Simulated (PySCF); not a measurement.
# C$_{5}$H$_{10}$GeO: what the fields show

```yaml
atoms:
  - { symbol: C, position_ang: [2.6306, -0.4261, 0.2472] }
  - { symbol: O, position_ang: [1.6614, -0.0249, -0.6733] }
  - { symbol: C, position_ang: [0.3762, -0.5063, -0.3442] }
  - { symbol: C, position_ang: [-0.5834, -0.1745, -1.4482] }
  - { symbol: C, position_ang: [-1.7626, 0.3601, -1.1771] }
  - { symbol: C, position_ang: [-2.1699, 0.6452, 0.2376] }
  - { symbol: Ge, position_ang: [-0.4929, 0.3627, 1.2585] }
  - { symbol: H, position_ang: [2.7288, -1.5194, 0.2740] }
  - { symbol: H, position_ang: [2.3758, -0.0769, 1.2615] }
  - { symbol: H, position_ang: [3.5732, 0.0183, -0.0662] }
  - { symbol: H, position_ang: [0.4218, -1.6032, -0.2241] }
  - { symbol: H, position_ang: [-0.2561, -0.3808, -2.4557] }
  - { symbol: H, position_ang: [-2.4665, 0.5977, -1.9629] }
  - { symbol: H, position_ang: [-2.9471, -0.0554, 0.5499] }
  - { symbol: H, position_ang: [-2.5960, 1.6458, 0.3197] }
  - { symbol: H, position_ang: [0.1594, 1.6455, 1.7014] }
  - { symbol: H, position_ang: [-0.6598, -0.4959, 2.4919] }
```

Geometry: GFN2-xTB.

These are results of PySCF 2.14.0, CAM-B3LYP/def2-SVPD, SCF density, gas phase, not measurements.

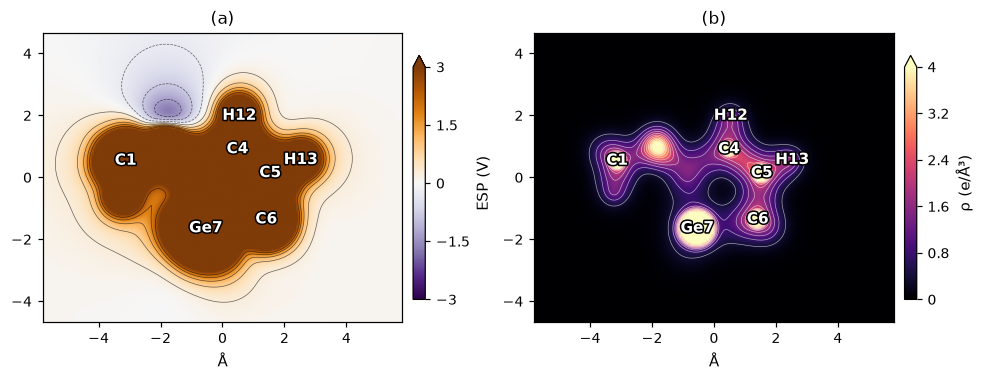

Figure 1. (a) electrostatic potential; (b) total electron density on the plane of atoms C5, C6 and Ge7.

Question: What does the map show?

Answer: The plane passes through C, Ge and H nuclei.
C–C (1.32 Å): the density is about 2.4 e/Å³ at the midpoint.
C–Ge (1.98 Å): ρ at the midpoint is about 0.85 e/Å³.
C–H (1.08 Å): ρ at the midpoint is about 2 e/Å³.
C–C (1.50 Å): the density is about 1.7 e/Å³ at the midpoint.
In this plane, outside the dense part of the molecule, the potential is most negative (−1.7 V) near O2, which lies off the plane.

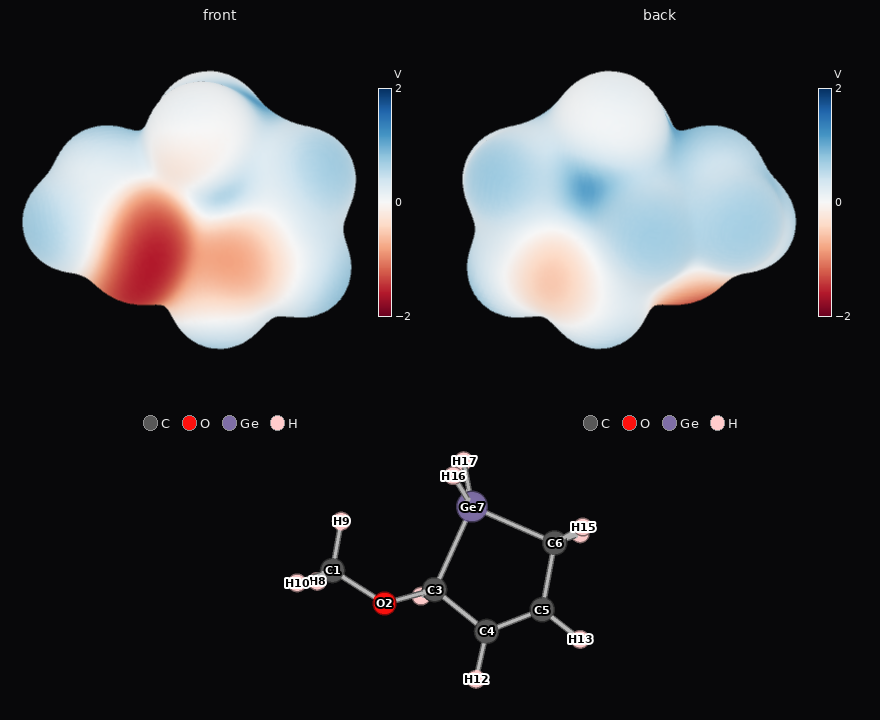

Figure 2. The electrostatic potential painted on the density surface at 0.002 e/bohr³, seen from the front and from behind; red is negative and blue positive. The bare structure is drawn below in the same view.

Question: Where is the surface potential most negative and most positive?

Answer: The most negative region (about −1.6 V, or −37 kcal/mol for a unit charge) lies over O2, the most positive (about +1.0 V, or +23 kcal/mol for a unit charge) over Ge7. O2 is a likely acceptor of a hydrogen bond.

Question: How polar is the molecule by this calculation?

Answer: Its dipole moment is 1.13 D.

Timing: the TDDFT CAM-B3LYP/def2-SVPD run behind this (17 atoms in its input) needed 62 s on one thread (processor not recorded).
